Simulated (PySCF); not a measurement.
# NMR shielding calculation of C$_{6}$H$_{9}$N$_{3}$

- system: C$_{6}$H$_{9}$N$_{3}$
- method: GIAO BLYP/pcSseg-1 NMR shielding, non-relativistic, gas phase (PySCF 2.14.0)

The geometry comes from this level: GFN2-xTB. Figures and captions count atoms from 1; the log counts them from 0 in places.

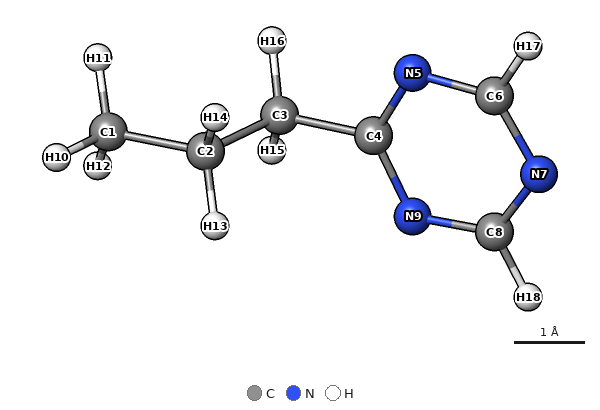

The structure as given in the input (ball-and-stick view, seen at a tilt; atoms are numbered from 1 in the order of the input). Bond lengths as drawn: C–C 1.49 to 1.54 Å, C–H 1.08 to 1.09 Å and C–N 1.32 to 1.33 Å.

**The input**
```
{"job": {"kind": "nmr", "xc": "BLYP", "basis": "pcSseg-1", "pop": false}, "charge": 0, "multiplicity": 1}
C     -2.836793    -0.291536     0.743502
C     -1.368947     0.109220     0.704050
C     -0.650276    -0.541345    -0.487582
C      0.779278    -0.127765    -0.493653
N      1.109205     0.984088    -1.146514
C      2.381002     1.324437    -1.082289
N      3.322959     0.658778    -0.434422
C      2.894506    -0.431130     0.180899
N      1.651029    -0.868418     0.186573
H     -3.333167     0.175752     1.590378
H     -3.341874     0.022193    -0.167002
H     -2.935544    -1.370340     0.838826
H     -0.875641    -0.200778     1.627555
H     -1.284273     1.194592     0.620188
H     -0.707747    -1.625945    -0.396168
H     -1.119601    -0.215586    -1.415874
H      2.680088     2.224420    -1.605694
H      3.627037    -1.014320     0.725572
```

The first line tells a small driver script what to run in PySCF; the rest is the geometry in Å.

Hardware: 1 CPU thread, shared host.

Launch command:
```bash
OMP_NUM_THREADS=1 python <driver script> task.json out
```

**The program's output**
```
coarse grid: 15288 points
cycle   1  E = -397.9115408186  dE =  1.236e+00  |g| = 7.193e-01  |ddm| = 3.958e+00
cycle   2  E = -397.6771305082  dE =  2.344e-01  |g| = 1.231e+00  |ddm| = 1.665e+00
cycle   3  E = -398.0301428906  dE = -3.530e-01  |g| = 1.571e-01  |ddm| = 1.034e+00
cycle   4  E = -398.0348269372  dE = -4.684e-03  |g| = 6.423e-02  |ddm| = 1.366e-01
cycle   5  E = -398.0357458928  dE = -9.190e-04  |g| = 1.462e-02  |ddm| = 5.982e-02
cycle   6  E = -398.0357862026  dE = -4.031e-05  |g| = 7.266e-03  |ddm| = 2.014e-02
cycle   7  E = -398.0357959362  dE = -9.734e-06  |g| = 3.233e-03  |ddm| = 7.560e-03
cycle   8  E = -398.0357984186  dE = -2.482e-06  |g| = 5.228e-04  |ddm| = 2.975e-03
final grid: 148576 points
cycle   9  E = -398.1159910019  dE = -6.106e-05  |g| = 1.028e-02  |ddm| = 3.667e-02
cycle  10  E = -398.1159576655  dE =  3.334e-05  |g| = 1.566e-02  |ddm| = 2.164e-02
cycle  11  E = -398.1160154671  dE = -5.780e-05  |g| = 2.510e-03  |ddm| = 1.333e-02
cycle  12  E = -398.1160168230  dE = -1.356e-06  |g| = 5.854e-04  |ddm| = 2.082e-03
cycle  13  E = -398.1160168878  dE = -6.485e-08  |g| = 2.920e-04  |ddm| = 7.381e-04
cycle  14  E = -398.1160169069  dE = -1.914e-08  |g| = 9.733e-05  |ddm| = 2.772e-04
cycle  15  E = -398.1160169091  dE = -2.113e-09  |g| = 2.097e-05  |ddm| = 9.666e-05
cycle  16  E = -398.1160169092  dE = -9.243e-11  |g| = 5.291e-06  |ddm| = 1.895e-05
```

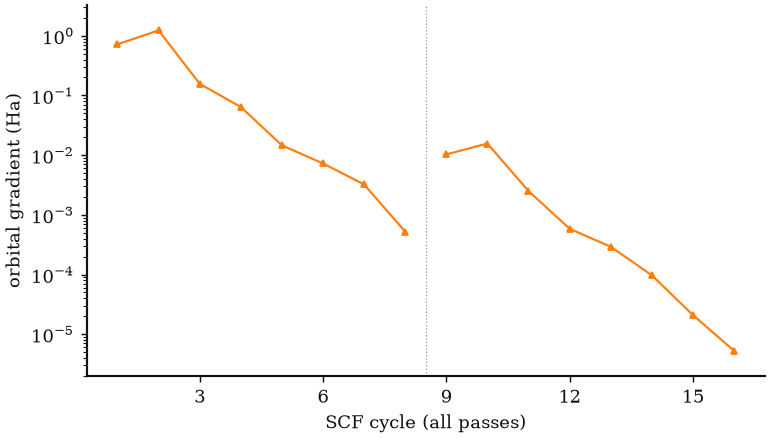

Convergence of the self-consistent field: orbital gradient against the SCF cycle. The dotted line marks the change from a coarse to the final integration grid. The first 8 cycles use a coarse grid, the final grid takes over at cycle 9, and the field converges after 16 cycles in all.

```
converged SCF energy = -398.1160169092

GIAO shielding tensors (ppm)
atom      isotropic    diamagn.    paramagn.     s11        s22        s33       span
  0 C      158.344     243.663     -85.319    147.394    148.734    178.905     31.511
  1 C      142.980     247.624    -104.643    133.291    135.086    160.563     27.272
  2 C      126.842     248.767    -121.925    112.742    113.070    154.715     41.972
  3 C       -8.392     259.136    -267.528    -87.226    -57.564    119.615    206.842
  4 N      -57.162     333.953    -391.115   -262.126   -162.511    253.151    515.277
  5 C        7.273     252.525    -245.252    -89.326      0.294    110.850    200.176
  6 N      -53.045     337.606    -390.651   -266.735   -167.639    275.238    541.973
  7 C        7.265     252.537    -245.272    -89.345      0.295    110.846    200.191
  8 N      -57.179     333.954    -391.133   -262.091   -162.510    253.065    515.155
  9 H       30.329      27.331       2.998     26.353     27.562     37.072     10.719
 10 H       30.599      28.795       1.804     26.777     29.109     35.911      9.133
 11 H       30.598      28.793       1.805     26.777     29.105     35.912      9.136
 12 H       30.001      33.042      -3.042     25.558     30.688     33.755      8.197
 13 H       29.999      33.040      -3.041     25.550     30.685     33.760      8.210
 14 H       28.919      32.669      -3.750     25.912     28.767     32.079      6.167
 15 H       28.917      32.661      -3.744     25.914     28.768     32.070      6.155
 16 H       22.613      29.469      -6.857     17.821     23.663     26.354      8.533
 17 H       22.613      29.470      -6.858     17.822     23.661     26.354      8.532
```

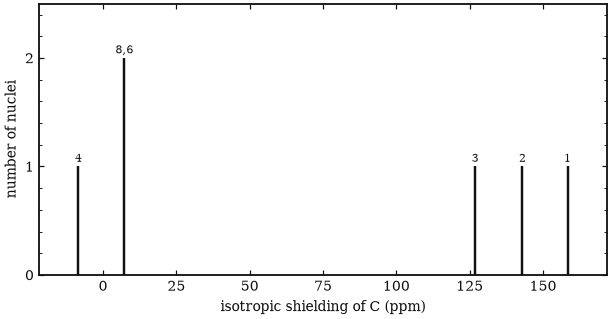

Isotropic shieldings of the carbon nuclei in this fixed geometry, labelled by atom number; shielding grows to the right, so chemical shift grows to the left. The least shielded is C4 (−8.4 ppm), the most shielded C1 (158.3 ppm).

**Key numbers**

| quantity | value |
| --- | --- |
| outcome | converged |
| total energy | −398.116017 hartree |
| HOMO | −6.06 eV |
| LUMO | −2.23 eV |
| dipole moment | 1.01 D |
| isotropic shielding, C | −8.4 to 158.3 ppm |
| isotropic shielding, N | −57.2 to −53.0 ppm |
| isotropic shielding, H | 22.6 to 30.6 ppm |
| wall time | 42 s |
| peak memory | 0.74 GiB |

**Remarks**

Settings chosen away from the usual ones: BLYP/pcSseg-1.

Hardware: one thread of Arm Neoverse V2. The machine was shared with other jobs.
